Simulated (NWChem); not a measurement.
## ZnNH3: single-point calculation (part 1 of 2)

System: ZnNH3.
Method: B97-D/STO-3G, RKS, dispersion own D2 (NWChem 7.3.0).

The run did not end well.

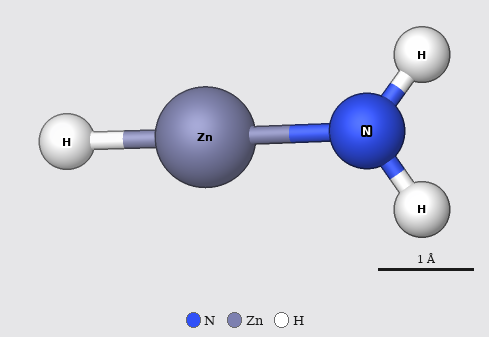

Figure 1. The structure (ball-and-stick view, seen at a tilt). Sticks mark near contacts. Bond lengths as drawn: H–N 1.01 Å, H–Zn 1.52 Å and N–Zn 1.82 Å.

The input:
```
start mol
title "H3NZn energy"
memory 2200 mb
geometry units angstroms noautosym nocenter noautoz
N       -3.638750       2.122380       0.558630
Zn      -4.781390       3.405040      -0.032640
H       -2.724040       2.032150       0.142350
H       -3.986110       1.200490       0.776930
H       -5.726200       4.527540      -0.440570
end
basis spherical bse
N library STO-3G
Zn library STO-3G
H library STO-3G
end
dft
xc becke97-d
grid fine
convergence energy 1e-08
maxiter 100
mulliken
noprint "final vectors analysis"
end
task dft energy
```

Run as:
```bash
nwchem mol.nw > mol.out
```

Output:
```
Northwest Computational Chemistry Package (NWChem) 7.3.0
             --------------------------------------------------------

           Job information
           ---------------

    nwchem branch   = 7.3.0
    use scalapack   = T
    input           = mol.nw
    prefix          = mol.
    data base       = ./mol.db
    status          = startup
    nproc           =        1

           Memory information
           ------------------

    heap     =     72089596 doubles =      550.0 Mbytes
    stack    =     72089601 doubles =      550.0 Mbytes
    global   =    144179200 doubles =     1100.0 Mbytes (distinct from heap & stack)
    total    =    288358397 doubles =     2200.0 Mbytes
    verify   = yes
    hardfail = no

           Directory information
           ---------------------

  0 permanent = .
  0 scratch   = .

                                NWChem Input Module
                                -------------------

                                   H3NZn energy
                                   ------------

 Scaling coordinates for geometry "geometry" by  1.889725989
 (inverse scale =  0.529177249)

                             Geometry "geometry" -> ""
                             -------------------------

 Output coordinates in angstroms (scale by  1.889725989 to convert to a.u.)

  No.       Tag          Charge          X              Y              Z
 ---- ---------------- ---------- -------------- -------------- --------------
    1 N                    7.0000    -3.63875000     2.12238000     0.55863000
    2 Zn                  30.0000    -4.78139000     3.40504000    -0.03264000
    3 H                    1.0000    -2.72404000     2.03215000     0.14235000
    4 H                    1.0000    -3.98611000     1.20049000     0.77693000
    5 H                    1.0000    -5.72620000     4.52754000    -0.44057000

      Atomic Mass
      -----------

      N                 14.003070
      Zn                63.929100
      H                  1.007825

 Effective nuclear repulsion energy (a.u.)      93.4421521679

            Nuclear Dipole moment (a.u.)
            ----------------------------
        X                 Y               Z
 ---------------- ---------------- ----------------
  -342.7004852208   235.7774077322     6.4438144430

            XYZ format geometry
            -------------------
     5
 geometry
 N                    -3.63875000     2.12238000     0.55863000
 Zn                   -4.78139000     3.40504000    -0.03264000
 H                    -2.72404000     2.03215000     0.14235000
 H                    -3.98611000     1.20049000     0.77693000
 H                    -5.72620000     4.52754000    -0.44057000

 ==============================================================================
                                internuclear distances
 ------------------------------------------------------------------------------
       center one      |      center two      | atomic units |  angstroms
 ------------------------------------------------------------------------------
    2 Zn               |   1 N                |     3.43309  |     1.81671
    3 H                |   1 N                |     1.90677  |     1.00902
    4 H                |   1 N                |     1.90684  |     1.00906
    5 H                |   2 Zn               |     2.87777  |     1.52285
 ------------------------------------------------------------------------------
                         number of included internuclear distances:          4
 ==============================================================================

 ==============================================================================
                                 internuclear angles
 ------------------------------------------------------------------------------
        center 1       |       center 2       |       center 3       |  degrees
 ------------------------------------------------------------------------------
    2 Zn               |   1 N                |   3 H                |   119.94
    2 Zn               |   1 N                |   4 H                |   119.93
    3 H                |   1 N                |   4 H                |   108.64
    1 N                |   2 Zn               |   5 H                |   176.22
 ------------------------------------------------------------------------------
                            number of included internuclear angles:          4
 ==============================================================================

                      Basis "ao basis" -> "" (spherical)
                      -----
  [basis functions not shown]

 Summary of "ao basis" -> "" (spherical)
 ------------------------------------------------------------------------------
       Tag                 Description            Shells   Functions and Types
 ---------------- ------------------------------  ------  ---------------------
 N                           STO-3G                  3        5   2s1p
 Zn                          STO-3G                  8       18   4s3p1d
 H                           STO-3G                  1        1   1s

                                 NWChem DFT Module
                                 -----------------

                                   H3NZn energy

 Summary of "ao basis" -> "ao basis" (spherical)
 ------------------------------------------------------------------------------
       Tag                 Description            Shells   Functions and Types
 ---------------- ------------------------------  ------  ---------------------
 N                           STO-3G                  3        5   2s1p
 Zn                          STO-3G                  8       18   4s3p1d
 H                           STO-3G                  1        1   1s

  Caching 1-el integrals
  itol2e modified to match energy
  convergence criterion.
  tol_rho modified to match energy
  convergence criterion.

            General Information
            -------------------
          SCF calculation type: DFT
          Wavefunction type:  closed shell.
          No. of atoms     :     5
          No. of electrons :    40
           Alpha electrons :    20
            Beta electrons :    20
          Charge           :     0
          Spin multiplicity:     1
          Use of symmetry is: off; symmetry adaption is: off
          Maximum number of iterations: 100
          AO basis - number of functions:    26
                     number of shells:    14
          Convergence on energy requested:  1.00D-08
          Convergence on density requested:  1.00D-05
          Convergence on gradient requested:  5.00D-04

              XC Information
              --------------
                   Becke 97-D Method XC Functional
                  Becke 1997-D Exchange Functional  1.000
                Becke 1997-D Correlation Potential  1.000

             Grid Information
             ----------------
          Grid used for XC integration:  fine
          Radial quadrature: Mura-Knowles
          Angular quadrature: Lebedev.
          Tag              B.-S. Rad. Rad. Pts. Rad. Cut. Ang. Pts.
          ---              ---------- --------- --------- ---------
          N                   0.65       70           9.0       590
          Zn                  1.35      140           8.0       974
          H                   0.35       60          10.0       590
          Grid pruning is: on
          Number of quadrature shells:   390
          Spatial weights used:  Erf1

          Convergence Information
          -----------------------
          Convergence aids based upon iterative change in
          total energy or number of iterations.
          Levelshifting, if invoked, occurs when the
          HOMO/LUMO gap drops below (HL_TOL):  1.00D-02
          DIIS, if invoked, will attempt to extrapolate
          using up to (NFOCK): 10 stored Fock matrices.

                    Damping( 0%)  Levelshifting(0.5)       DIIS
                  --------------- ------------------- ---------------
          dE  on:    start            ASAP                start
          dE off:    2 iters        100 iters           100 iters

      Screening Tolerance Information
      -------------------------------
          Density screening/tol_rho:  1.00D-11
          AO Gaussian exp screening on grid/accAOfunc:  18
          CD Gaussian exp screening on grid/accCDfunc:  20
          XC Gaussian exp screening on grid/accXCfunc:  20
          Schwarz screening/accCoul:  1.00D-09

      Dispersion Parameters
      ---------------------

          s6 scale factor :        1.250000000000
              vdW contrib :       -0.002031802782

      Superposition of Atomic Density Guess
      -------------------------------------

 Sum of atomic energies:       -1811.55001905

      Non-variational initial energy
      ------------------------------

 Total energy =   -1811.660745
 1-e energy   =   -2748.950784
 2-e energy   =     843.847887
 HOMO         =       0.591755
 LUMO         =       0.604565

   Time after variat. SCF:      0.1

     ---------------------------------------------
      Total Density - Mulliken Population Analysis
     ---------------------------------------------

    Atom       Charge   Shell Charges
 -----------   ------   -------------------------------------------------------
    1 N    7     8.95   2.00  1.99  4.97
    2 Zn  30    26.45   2.00  2.00  6.00  2.00  5.94  1.92  4.36  2.23
    3 H    1     1.45   1.45
    4 H    1     1.45   1.45
    5 H    1     1.69   1.69
   Time prior to 1st pass:      0.1

 Grid_pts file          = ./mol.gridpts.0
 Record size in doubles =  12289        No. of grid_pts per rec  =   3070
 Max. records in memory =    138        Max. recs in file   = *********
```

Time and hardware: the NWChem run behind this (5 atoms in its input) lasted 20 s of wall time on one thread of Intel Xeon 6975P-C (Granite Rapids). The host was shared, so the time is rough.
